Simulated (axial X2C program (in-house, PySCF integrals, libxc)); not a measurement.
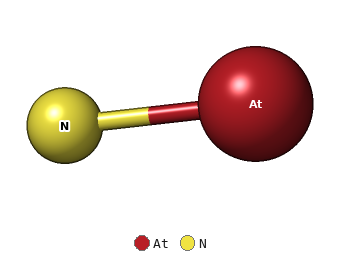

Figure 1. The molecule at the reference distance of 2.099 Å.

# Relativistic diatomic calculation, with input and output: AtN

System: AtN, single determinant with M_S = 1 and |Λ| = 0.
Method: TPSS, spin-free X2C-1e, At dyall-cv3z, N dyall-av3z (cores contracted) (axial X2C program (in-house, PySCF integrals, libxc)).

## Key numbers

| quantity | value |
| --- | --- |
| outcome | converged |
| bond length rₑ | 2.078 Å |
| ωₑ | 572.9 cm⁻¹ |
| energy at the minimum | −22927.75457 hartree |
| depth below the fragments | 2.23 eV |
| largest ⟨S²⟩ along the curve | 2.13 |
| hardware | 1 thread of Arm Neoverse V2, 24 GiB of memory available, shared host |
| wall time | 11 s |
| peak memory | 0.8 GiB |

## Input file
```
{"zs": [85, 7], "q": 0, "bas": ["dyall-cv3z", "dyall-av3z"], "levels": ["PBE0", "HF", "TPSS"], "cc": true, "r0": 2.18, "thr": -1.0, "nmax": 90, "npts": 10, "nst": 2, "ntry": 6}
```

The line is the task of a batch: nuclear charges, charge, bases, the levels to run, a first guess of the distance and further settings. This report covers TPSS without spin-orbit coupling. The log is that of the reference distance 2.099 Å.

Launched within a batch (the task file carries these settings):
```bash
python <driver script> task.json out
```

## The program's output
```
spin-free X2C-1e  TPSS
basis functions 205  fitting functions 1109  grid points 5078
iter        total energy     max residual
   1     -22927.751216392     2.50e-01
   2     -22927.752266916     2.07e-02
   3     -22927.753810709     5.56e-02
   4     -22927.754093140     9.65e-03
   5     -22927.754427982     1.16e-02
   6     -22927.754438276     4.61e-03
   7     -22927.754444741     1.91e-03
   8     -22927.754445088     1.05e-03
   9     -22927.754445284     1.29e-04
  10     -22927.754445291     1.20e-04
  11     -22927.754445293     1.23e-05
converged
one-electron -31589.71110762  Coulomb 8939.06917834  exact exchange 0.00000000  xc functional -427.11749005  nuclear repulsion 150.00497403
```

## The points of the curve

```
R (Å)    E (hartree)  dipole (D; origin at the first atom, positive when the second is positive)  highest filled (eV)  lowest empty (eV)
1.826  −22927.726469                                                                       −2.51                −5.67              −3.54
1.910  −22927.743801                                                                       −2.38                −5.88              −3.63
1.973  −22927.750796                                                                       −2.27                −6.02              −3.69
2.036  −22927.754030                                                                       −2.14                −6.16              −3.75
2.099  −22927.754445                                                                       −2.01                −6.27              −3.81
2.172  −22927.752315                                                                       −1.85                −6.39              −3.87
2.246  −22927.748196                                                                       −1.69                −6.48              −3.93
2.340  −22927.741006                                                                       −1.49                −6.56              −4.15
2.456  −22927.730698                                                                       −1.26                −6.61              −4.64
2.624  −22927.715239                                                                       −0.92                −6.60              −5.22
```

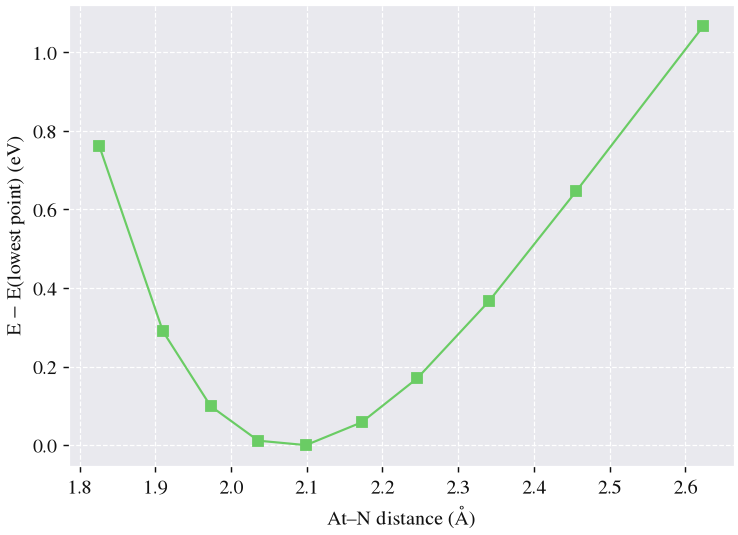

Figure 2. Energy at 10 bond lengths, for one set of occupations held fixed; the line joins the points. A polynomial of degree 6 through 9 points gives rₑ = 2.078 Å, ωₑ = 572.9 cm⁻¹, ωₑxₑ = 2.9 cm⁻¹ and Bₑ = 0.2974 cm⁻¹. The minimum lies 2.23 eV below At + N, each computed as one determinant at the same level.

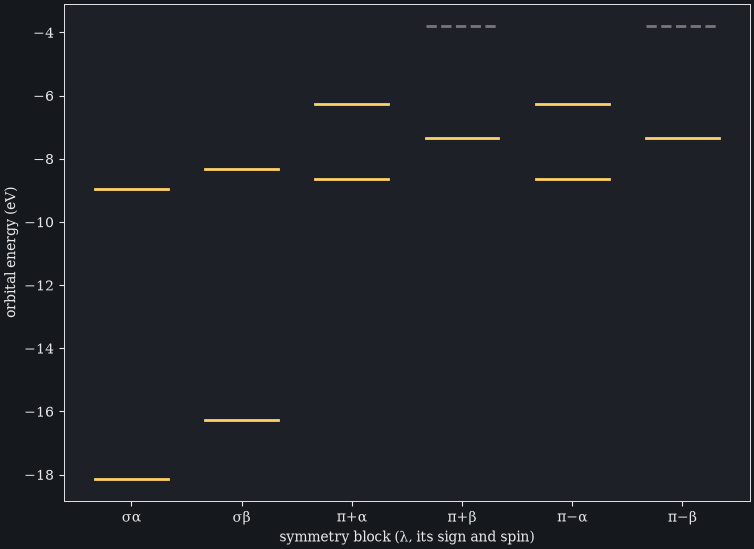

Figure 3. Orbital energies near the frontier at 2.10 Å, filled (solid) and empty (dashed); a label such as π−α means λ = −1 and α spin. The highest filled orbital (π+α; 59 % At p, 33 % N p) lies at −6.27 eV, the lowest empty one (π+β; 77 % N p, 14 % At p) at −3.81 eV.
